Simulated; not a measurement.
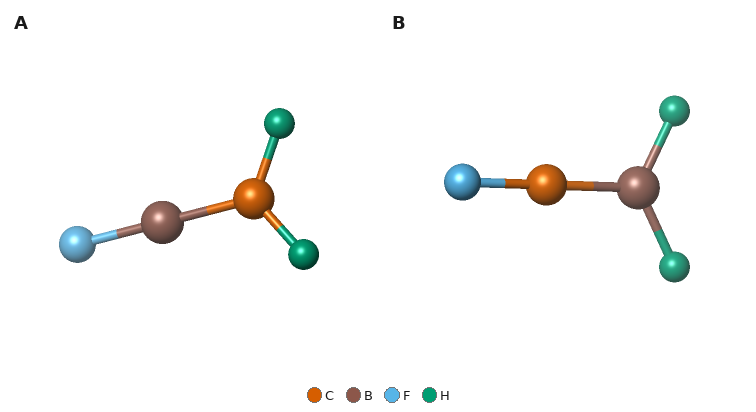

2 stationary structures of one formula. Geometries: PBE0-D4/def2-TZVP. Electronic energies: RHF-CCSD(T) (frozen core)/def2-TZVPP, without zero-point energy. No frequency run is at hand to confirm each as a minimum.

### Which structure is the most stable?

A is lowest; B lies 340.2 kJ/mol above it (C2v).

Give E(B) − E(A) in kJ/mol at these levels too: B3LYP-D4/def2-TZVPP; PBE0-D4/def2-TZVP; RHF-CCSD(T) (frozen core)/def2-TZVPP; PBE-D4/def2-TZVPP; PBE0-D4/def2-TZVPP; r2SCAN-D4/def2-TZVPP; ωB97M-V/def2-TZVPP.

```csv
level,E(B) − E(A) (kJ/mol)
B3LYP-D4/def2-TZVPP,+330.7
PBE0-D4/def2-TZVP,+331.2
RHF-CCSD(T) (frozen core)/def2-TZVPP,+340.2
PBE-D4/def2-TZVPP,+314.4
PBE0-D4/def2-TZVPP,+332.1
r2SCAN-D4/def2-TZVPP,+330.2
ωB97M-V/def2-TZVPP,+334.2
```

Timing: 14 timed runs behind this (inputs of 5 atoms) needed 0.55 to 4.7 s of wall time each (median 0.98 s), on 2 threads of Intel Xeon Platinum 8488C. The hosts were shared with other jobs. The program was a development build.
